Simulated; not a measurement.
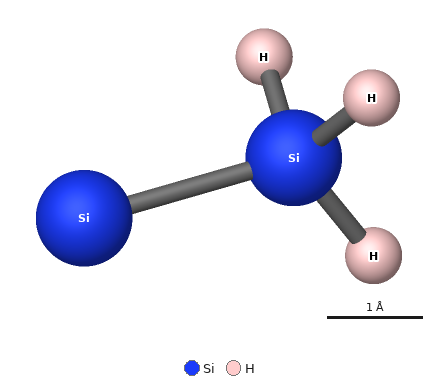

*The structure (ball-and-stick view, seen at a tilt).*

## Si2H3: single-point calculation

System: Si2H3, multiplicity 2, SMILES [Si][SiH3].
Method: UKS B3LYP-D4/def2-TZVPP.

The geometry comes from this level: PBE0-D4/def2-TZVPP.

The input
```yaml
crystal:
  periodic: [false, false, false]
  atoms:
    - { symbol: Si, position_ang: [1.23961809, -0.04186926, 0.11294523] }
    - { symbol: Si, position_ang: [-1.11935417, 0.026415, -0.06998307] }
    - { symbol: H, position_ang: [-1.73979481, 1.36887164, -0.25809587] }
    - { symbol: H, position_ang: [-1.48163552, -0.44850954, 1.30667212] }
    - { symbol: H, position_ang: [-1.74472359, -0.91107784, -1.04595842] }
magnetization:
  spin_polarized: true
  initial_magnetization: 1
basis:
  gaussian: { orbitals: def2-TZVPP }
hamiltonian:
  xc: { name: B3LYP }
  dispersion: d4
```

Machine: 2 threads of Arm Neoverse V1, 24 GiB of memory available, shared host.

Command:
```bash
dft run input.yaml --threads 2 --pin off --max-ram 5120MiB --backend cpu --events-out ev --progress --plain --runs-dir out
```

The program's output
```
Engine: dft, aarch64-unknown-linux-gnu
Functional definition: B3LYP
  parameter a0 = 0.2
  parameter ax = 0.72
  parameter ac = 0.81
  exchange = (1 - a0 - ax)*slater_x + ax*b88_x + a0*exact_x
  correlation = (1 - ac)*vwn_rpa_c + ac*lyp_c
759 factors; their error is unknown
mean field evaluation 1: about -15801.6985 eV, gradient 1.1e1 eV
mean field evaluation 2: about -15801.8555 eV, gradient 1.1e1 eV
mean field evaluation 4: about -15802.8702 eV, gradient 3.3e-1 eV
mean field evaluation 8: about -15802.8884 eV, gradient 1.5e-2 eV
mean field evaluation 16: about -15802.8884 eV, gradient 5.7e-4 eV
mean field evaluation 32: about -15802.8884 eV, gradient 1.1e-5 eV
mean field -15802.88836801 eV, -580.7454359421 hartree, gradient 4.0e-6 eV, S^2 0.754742; 5 other end points of the search recorded, 0 dependent functions left out
reference -15802.88859074 eV, -580.7454441271 hartree; 16, 15 occupied and 110, 111 virtual orbitals, 759 factors
Total energy: -15803.04212257 eV, -580.7510863178 hartree
```

Summary

```tsv
quantity	value
outcome	converged
total energy	−15803.0421 eV
mean-field energy	−15802.8886 eV
⟨S²⟩	0.755
SCF solution under orbital rotations	stable
wall time	6.9 s (CPU time 14 s)
peak memory	0.32 GiB
```
